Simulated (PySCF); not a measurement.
Run report: GaH₂O (charge +1), geometry relaxation

System: GaH₂O, charge +1.
Method: PBE0-D3(BJ)/def2-TZVPD geometry optimisation, gas phase (PySCF 2.14.0).

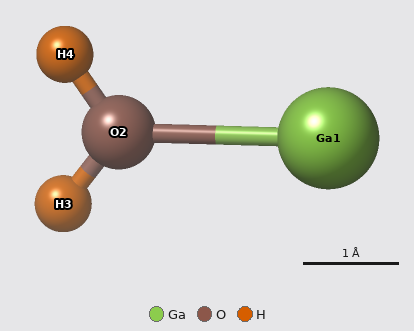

*The structure as given in the input (ball-and-stick view, seen at a tilt; atoms are numbered from 1 in the order of the input). Sticks mark near contacts.*

### Input
```
{"job": {"xc": "PBE0", "basis": "def2-TZVPD", "d3": "d3bj", "grid": 3, "kind": "geom", "shake": 0.01}, "charge": 1, "multiplicity": 1, "parts": [{"atoms": "0-0", "charge": 1, "multiplicity": 1}, {"atoms": "1-3", "charge": 0, "multiplicity": 1}]}
Ga    -0.091342    -0.073380    -0.184959
O     -0.548066     0.717948    -2.227307
H     -1.380208     0.598596    -2.741367
H      0.079883     1.251204    -2.791511
```

The first line tells a small driver script what to run in PySCF; the rest is the geometry in Å.

Launch command:
```bash
OMP_NUM_THREADS=1 python <driver script> task.json out
```

### What the program printed
```
step   0  E = -2000.75385642  max force = 0.020296
step   1  E = -2000.75398734  max force = 0.010095
step   2  E = -2000.75459275  max force = 0.004151
step   3  E = -2000.75492381  max force = 0.005188
step   4  E = -2000.75505691  max force = 0.002270
step   5  E = -2000.75506439  max force = 0.000456
step   6  E = -2000.75506485  max force = 0.000021
optimisation converged
```

### Trajectory as extended XYZ (Å, eV, eV/Å), 7 frames, from step=0 to step=6
```
4
Properties=species:S:1:pos:R:3:forces:R:3 step=0 energy=-54443.28552
Ga   -0.0913   -0.0734   -0.1850   -0.0244   0.0220  -0.0644
O    -0.5481    0.7179   -2.2273    0.2372   0.5806  -1.0436
H    -1.3802    0.5986   -2.7414    0.7807   0.1611   0.3817
H     0.0799    1.2512   -2.7915   -0.9935  -0.7636   0.7263
4
Properties=species:S:1:pos:R:3:forces:R:3 step=1 energy=-54443.28908
Ga    0.3328    0.1459   -0.2761    0.1030   0.0531  -0.0170
O    -0.5435    0.7239   -2.2430   -0.2288  -0.3512   0.5191
H    -1.4417    0.4116   -2.4010   -0.1678  -0.0118  -0.1238
H    -0.2875    1.2127   -3.0251    0.2935   0.3099  -0.3783
4
Properties=species:S:1:pos:R:3:forces:R:3 step=2 energy=-54443.30555
Ga    0.3585    0.1559   -0.2732    0.0571   0.0377  -0.0267
O    -0.5627    0.7078   -2.2287   -0.2135  -0.0254  -0.1383
H    -1.4627    0.4209   -2.4379   -0.0212  -0.0274   0.0379
H    -0.2730    1.2095   -3.0053    0.1775   0.0151   0.1270
4
Properties=species:S:1:pos:R:3:forces:R:3 step=3 energy=-54443.31456
Ga    0.3803    0.1691   -0.2805    0.0208   0.0192  -0.0211
O    -0.5854    0.6936   -2.2207   -0.1458   0.0670  -0.2668
H    -1.4840    0.4265   -2.4679    0.0723  -0.0055   0.0754
H    -0.2509    1.2049   -2.9762    0.0526  -0.0806   0.2125
4
Properties=species:S:1:pos:R:3:forces:R:3 step=4 energy=-54443.31818
Ga    0.3957    0.1811   -0.2915   -0.0030   0.0010  -0.0050
O    -0.6049    0.6831   -2.2169   -0.0172   0.0499  -0.1167
H    -1.4990    0.4306   -2.4893    0.0343  -0.0026   0.0354
H    -0.2317    1.1992   -2.9475   -0.0141  -0.0483   0.0864
4
Properties=species:S:1:pos:R:3:forces:R:3 step=5 energy=-54443.31839
Ga    0.3954    0.1819   -0.2934   -0.0022  -0.0002  -0.0018
O    -0.6059    0.6833   -2.2178   -0.0013   0.0113  -0.0235
H    -1.4995    0.4301   -2.4887    0.0086  -0.0004   0.0080
H    -0.2299    1.1989   -2.9453   -0.0052  -0.0108   0.0172
4
Properties=species:S:1:pos:R:3:forces:R:3 step=6 energy=-54443.31840
Ga    0.3945    0.1816   -0.2937   -0.0007   0.0001  -0.0009
O    -0.6054    0.6838   -2.2183    0.0006   0.0000   0.0011
H    -1.4990    0.4297   -2.4875    0.0002   0.0000   0.0000
H    -0.2300    1.1990   -2.9457    0.0000  -0.0001  -0.0001
```

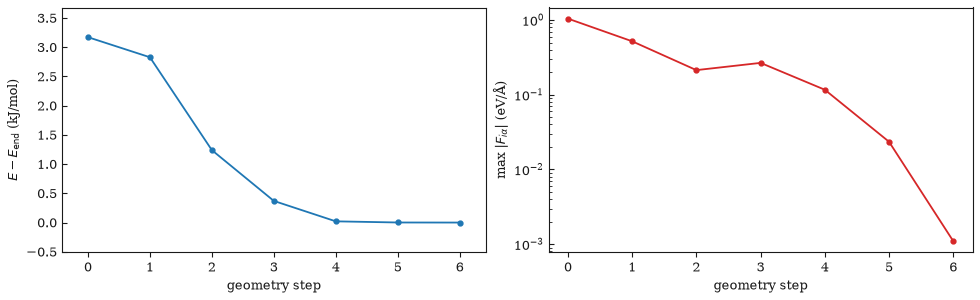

*Progress of the relaxation, step by step (steps are counted from 0).*

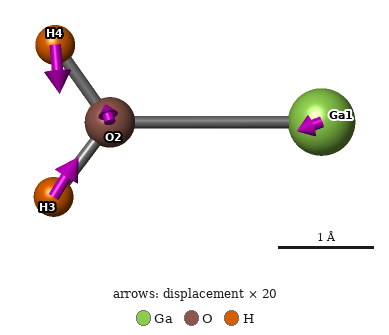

*The starting structure with the displacements as pink arrows, magnified 20 times (ball-and-stick view, seen on its broad side). The two geometries are laid on each other by the best rigid fit.*

H4 moves most after the best rigid fit: 0.026 Å. Largest moves by element: H 0.026 Å, Ga 0.014 Å, O 0.011 Å. Among the contacts that change: O2–H4 0.998 → 0.967 Å, O2–H3 0.985 → 0.967 Å, Ga1–O2 2.237 → 2.226 Å. Over 6 geometry steps the energy falls by 3.17 kJ/mol. Largest force component: 1 eV/Å at the start, 0.0011 eV/Å at the end. (Atoms are counted from 1 in the order of the input.)

### Summary

- outcome: converged
- total energy: −2000.755065 hartree
- point group: C2v
- hardware: 1 CPU thread, shared host
- wall time: 45 s
- peak memory: 0.48 GiB

Hardware: one thread of Arm Neoverse N1. The machine was shared with other jobs.
